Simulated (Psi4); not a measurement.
C₂H₂Cl₂Sn: single-point calculation (part 1 of 2)

The run: single-point calculation of C₂H₂Cl₂Sn. Method and program: wB97X-D/def2-SVP, UKS, core potentials def2 (Psi4 1.11).

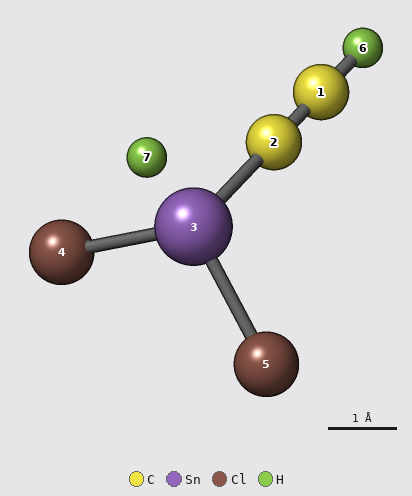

The input geometry (ball-and-stick view, seen at a tilt; atoms are numbered from 1 in the order of the input). Sticks mark near contacts.

Input (calc.py):
```python
import psi4

psi4.set_memory('1600 MB')
psi4.set_num_threads(1)
psi4.core.set_output_file('output.dat', False)

m = psi4.geometry("""
0 1
C     -4.04066342     3.61558465    -1.41659539
C     -2.29625724     2.18449505    -1.72273103
Sn     0.68705340    -0.26629076    -2.19478461
Cl    -0.57887413    -3.40588174    -4.94754866
Cl     3.91168206     1.91237449    -4.16803663
H     -5.58513658     4.88396882    -1.15430141
H      2.68643466    -2.66262411     2.63597897
units bohr
symmetry c1
""")

psi4.set_options({
    'reference': 'uks',
    'guess_mix': True,
})

psi4.set_options({'reference': 'uhf', 'stability_analysis': 'follow', 'max_attempts': 5})
psi4.energy('scf/def2-SVP')
psi4.set_options({'reference': 'uks', 'stability_analysis': 'none', 'guess': 'read', 'guess_mix': False})

energy_value = psi4.energy('wb97x-d/def2-SVP', molecule=m)
print(f'wb97x-d/def2-SVP energy: {energy_value:.10f} Eh')
for k, v in sorted(psi4.core.scalar_variables().items()):
    print(f'{k:45s} {v:18.10f}')
```

Run on 1 thread of AMD EPYC (Zen 5), 32 GiB of memory available, shared host.

Run as:
```bash
python calc.py
```

Log:
```
=> Loading Basis Set <=

    Name: DEF2-SVP
    Role: ORBITAL
    Keyword: BASIS

    !!!  WARNING: ECP capability is in beta. Please check occupations closely.  !!!

         ---------------------------------------------------------
                                   SCF
                              UHF Reference
                        1 Threads,   1525 MiB Core
         ---------------------------------------------------------

  ==> Geometry <==

    Molecular point group: c1
    Full point group: C1

    Geometry (in Bohr), charge = 0, multiplicity = 1:

       Center              X                  Y                   Z               Mass
    ------------   -----------------  -----------------  -----------------  -----------------
         C           -4.596401961911     3.672638544587     1.446892211094    12.000000000000
         C           -2.851995781911     2.241548944587     1.140756571094    12.000000000000
         SN           0.131314858089    -0.209236865413     0.668702991094   119.902201630000
         CL          -1.134612671911    -3.348827845413    -2.084061058906    34.968852682000
         CL           3.355943518089     1.969428384587    -1.304549028906    34.968852682000
         H           -6.140875121911     4.941022714587     1.709186191094     1.007825032230
         H            2.130696118089    -2.605570215413     5.499466571094     1.007825032230

  Running in c1 symmetry.

  Rotational constants: A =      0.05726  B =      0.05459  C =      0.03407 [cm^-1]
  Rotational constants: A =   1716.62671  B =   1636.62991  C =   1021.45278 [MHz]
  Nuclear repulsion =  357.823673757250390

  Charge       = 0
  Multiplicity = 1
  Electrons    = 70
  Nalpha       = 35
  Nbeta        = 35

  ==> Algorithm <==

  SCF Algorithm Type is DF.
  DIIS enabled.
  MOM disabled.
  Fractional occupation disabled.
  Guess Type is SAD.
  Energy threshold   = 1.00e-06
  Density threshold  = 1.00e-06
  Integral threshold = 1.00e-12

  ==> Primary Basis <==

  Basis Set: DEF2-SVP
    Blend: DEF2-SVP
    Number of shells: 44
    Number of basis functions: 100
    Number of Cartesian functions: 106
    Spherical Harmonics?: true
    Max angular momentum: 2

  Core potential: DEF2-SVP
    Number of shells: 4
    Number of ECP primitives: 18
    Number of ECP core electrons: 28
    Max angular momentum: 3

   => Loading Basis Set <=

    Name: (DEF2-SVP AUX)
    Role: JKFIT
    Keyword: DF_BASIS_SCF

  ==> Integral Setup <==

  DFHelper Memory: AOs need 0.051 GiB; user supplied 1.118 GiB.
  SCF_SUBTYPE=INCORE selected. In-core MEM_DF algorithm will be used.
  Using in-core AOs.

  ==> MemDFJK: Density-Fitted J/K Matrices <==

    J tasked:                   Yes
    K tasked:                   Yes
    wK tasked:                   No
    Memory [MiB]:              1144
    Algorithm:                 Core
    Schwarz Cutoff:           1E-12
    Mask sparsity (%):       7.6600
    Fitting Condition:        1E-10

   => Auxiliary Basis Set <=

  Basis Set: (DEF2-SVP AUX)
    Blend: DEF2-UNIVERSAL-JKFIT
    Number of shells: 184
    Number of basis functions: 660
    Number of Cartesian functions: 837
    Spherical Harmonics?: true
    Max angular momentum: 5

  Minimum eigenvalue in the overlap matrix is 8.3297812791E-04.
  Reciprocal condition number of the overlap matrix is 1.9884517025E-04.
    Using symmetric orthogonalization.

  ==> Pre-Iterations <==

  SCF Guess: Superposition of Atomic Densities via on-the-fly atomic UHF (no occupation information).

   -------------------------
    Irrep   Nso     Nmo
   -------------------------
     A        100     100
   -------------------------
    Total     100     100
   -------------------------

  ==> Iterations <==

                           Total Energy        Delta E     RMS |[F,P]|

   @DF-UHF iter SAD: -1206.38754245477207   -1.20639e+03   0.00000e+00
  Mixing beta HOMO/LUMO orbitals (35,36)
   @DF-UHF iter   1: -1208.68777360535046   -2.30023e+00   3.64737e-03 ADIIS/DIIS
   @DF-UHF iter   2: -1208.72746374495728   -3.96901e-02   2.74975e-03 ADIIS/DIIS
   @DF-UHF iter   3: -1208.81117478269130   -8.37110e-02   1.39491e-03 ADIIS/DIIS
   @DF-UHF iter   4: -1208.82479925610710   -1.36245e-02   3.66835e-04 ADIIS/DIIS
   @DF-UHF iter   5: -1208.82722841320901   -2.42916e-03   1.82450e-04 ADIIS/DIIS
   @DF-UHF iter   6: -1208.82752275512121   -2.94342e-04   6.63858e-05 DIIS
   @DF-UHF iter   7: -1208.82762014798095   -9.73929e-05   2.98068e-05 DIIS
   @DF-UHF iter   8: -1208.82764532476654   -2.51768e-05   1.37485e-05 DIIS
   @DF-UHF iter   9: -1208.82765087068515   -5.54592e-06   7.97976e-06 DIIS
   @DF-UHF iter  10: -1208.82765317201370   -2.30133e-06   6.06010e-06 DIIS
   @DF-UHF iter  11: -1208.82765507539511   -1.90338e-06   5.41216e-06 DIIS
   @DF-UHF iter  12: -1208.82765726435309   -2.18896e-06   4.90190e-06 DIIS
   @DF-UHF iter  13: -1208.82766159808011   -4.33373e-06   3.95374e-06 DIIS
   @DF-UHF iter  14: -1208.82766531005063   -3.71197e-06   3.05853e-06 DIIS
   @DF-UHF iter  15: -1208.82766764324992   -2.33320e-06   2.12938e-06 DIIS
   @DF-UHF iter  16: -1208.82766857447996   -9.31230e-07   1.37271e-06 DIIS
   @DF-UHF iter  17: -1208.82766891319079   -3.38711e-07   7.68321e-07 DIIS
  Energy and wave function converged.

    Wavefunction stable under totally symmetric rotations.
    Lowest totally symmetric eigenvalue: 0.017380
    Lowest UHF->UHF stability eigenvalues:
       A 0.017380

    Stability analysis over.

  ==> Post-Iterations <==

   @Spin Contamination Metric:   8.842109001E-01
   @S^2 Expected:                0.000000000E+00
   @S^2 Observed:                8.842109001E-01
   @S   Expected:                0.000000000E+00
   @S   Observed:                0.000000000E+00

    Orbital Energies [Eh]
    ---------------------

    Alpha Occupied:

       1A   -104.788091     2A   -104.788043     3A    -11.272715
       4A    -11.249373     5A    -10.550792     6A    -10.550773
       7A     -8.024460     8A     -8.024439     9A     -8.022954
      10A     -8.022935    11A     -8.021802    12A     -8.021783
      13A     -5.936217    14A     -4.129423    15A     -4.127918
      16A     -4.122718    17A     -1.401800    18A     -1.399070
      19A     -1.391488    20A     -1.389900    21A     -1.389162
      22A     -1.078550    23A     -1.058591    24A     -1.029665
      25A     -0.755845    26A     -0.668359    27A     -0.534954
      28A     -0.516551    29A     -0.504594    30A     -0.473778
      31A     -0.464005    32A     -0.458033    33A     -0.452742
      34A     -0.427736    35A     -0.426822

    Alpha Virtual:

      36A     -0.011897    37A      0.098690    38A      0.102569
      39A      0.172715    40A      0.196949    41A      0.212141
      42A      0.220463    43A      0.253041    44A      0.356420
      45A      0.359283    46A      0.391312    47A      0.419565
      48A      0.500164    49A      0.523472    50A      0.558021
      51A      0.631693    52A      0.635499    53A      0.671608
      54A      0.697604    55A      0.710792    56A      0.766732
      57A      0.807442    58A      0.823074    59A      0.876124
      60A      0.893674    61A      0.909799    62A      1.030953
      63A      1.040768    64A      1.042081    65A      1.044091
      66A      1.046398    67A      1.076068    68A      1.087915
      69A      1.101255    70A      1.123642    71A      1.152564
      72A      1.167156    73A      1.201196    74A      1.217597
      75A      1.275979    76A      1.279776    77A      1.306670
      78A      1.435438    79A      1.531618    80A      1.547408
      81A      1.577545    82A      1.580521    83A      1.597586
      84A      1.601699    85A      1.654195    86A      1.792361
      87A      1.797135    88A      2.094974    89A      2.096868
      90A      2.223359    91A      2.227146    92A      2.342694
      93A      2.961509    94A      3.018926    95A      3.019618
      96A      3.969675    97A     15.116491    98A     15.560422
      99A     16.213600   100A     52.592019

    Beta Occupied:

       1A   -104.789444     2A   -104.789397     3A    -11.272883
       4A    -11.253832     5A    -10.552232     6A    -10.552212
       7A     -8.028395     8A     -8.028375     9A     -8.024001
      10A     -8.023981    11A     -8.023662    12A     -8.023643
      13A     -5.942510    14A     -4.132999    15A     -4.130635
      16A     -4.128564    17A     -1.405096    18A     -1.402529
      19A     -1.398280    20A     -1.394682    21A     -1.394538
      22A     -1.090304    23A     -1.069845    24A     -1.034315
      25A     -0.763409    26A     -0.696721    27A     -0.558868
      28A     -0.523239    29A     -0.494250    30A     -0.468778
      31A     -0.468516    32A     -0.454741    33A     -0.436122
      34A     -0.428792    35A     -0.360603

    Beta Virtual:

      36A      0.049291    37A      0.079424    38A      0.087284
      39A      0.157022    40A      0.196441    41A      0.198060
      42A      0.217955    43A      0.249676    44A      0.340617
      45A      0.342562    46A      0.369800    47A      0.415073
      48A      0.474406    49A      0.506260    50A      0.537520
      51A      0.624682    52A      0.662846    53A      0.698747
      54A      0.702590    55A      0.753948    56A      0.782711
      57A      0.804957    58A      0.822830    59A      0.872696
      60A      0.888652    61A      0.906113    62A      1.024088
      63A      1.035597    64A      1.038418    65A      1.039327
      66A      1.040384    67A      1.068630    68A      1.082348
      69A      1.091781    70A      1.113641    71A      1.147717
      72A      1.155067    73A      1.197492    74A      1.213647
      75A      1.270242    76A      1.278042    77A      1.301429
      78A      1.432868    79A      1.529787    80A      1.545127
      81A      1.575976    82A      1.583428    83A      1.715046
      84A      1.715332    85A      1.765878    86A      1.790953
      87A      1.795099    88A      2.090603    89A      2.092522
      90A      2.220776    91A      2.224492    92A      2.339699
      93A      2.957509    94A      3.015715    95A      3.017485
      96A      3.967801    97A     15.103198    98A     15.556729
      99A     16.209187   100A     52.589480

    Final Occupation by Irrep:
              A
    DOCC [    35 ]
    SOCC [     0 ]
    NA   [    35 ]
    NB   [    35 ]

  @DF-UHF Final Energy: -1208.82766891319079

   => Energetics <=

    Nuclear Repulsion Energy =            357.8236737572503898
    One-Electron Energy =               -2462.2861019349475100
    Two-Electron Energy =                 895.6347592645061013
    Total Energy =                      -1208.8276689131907915

  UHF NO Occupations:
  HONO-2 :   33  A 1.9992940
  HONO-1 :   34  A 1.9984620
  HONO-0 :   35  A 1.3498423
  LUNO+0 :   36  A 0.6501577
  LUNO+1 :   37  A 0.0015380
  LUNO+2 :   38  A 0.0007060
  LUNO+3 :   39  A 0.0003933

Computation Completed

Properties will be evaluated at   0.000000,   0.000000,   0.000000 [a0]

Properties computed using the SCF density matrix

 Multipole Moments:

 ------------------------------------------------------------------------------------
     Multipole            Electronic (a.u.)      Nuclear  (a.u.)        Total (a.u.)
 ------------------------------------------------------------------------------------

 L = 1.  Multiply by 2.5417464519 to convert [e a0] to [Debye]
 Dipole X            :          7.4779284           -8.0490142           -0.5710858
 Dipole Y            :         -9.4317707            9.7675756            0.3358048
 Dipole Z            :         21.1625090          -20.1603602            1.0021488
 Magnitude           :                                                    1.2013351

 ------------------------------------------------------------------------------------

	total time  =          4 seconds =       0.07 minutes

   => Loading Basis Set <=

    Name: DEF2-SVP
    Role: ORBITAL
    Keyword: BASIS

    !!!  WARNING: ECP capability is in beta. Please check occupations closely.  !!!

   => WB97X-D: Empirical Dispersion <=

    Chai and Head-Gordon Dispersion Correction

        s6 =       1.000000
```

Run time: the Psi4 run behind this (7 atoms in its input) took 11 s (wall time) on one thread of AMD EPYC 9R45 (Zen 5). The machine was shared with other jobs, which can slow a run.
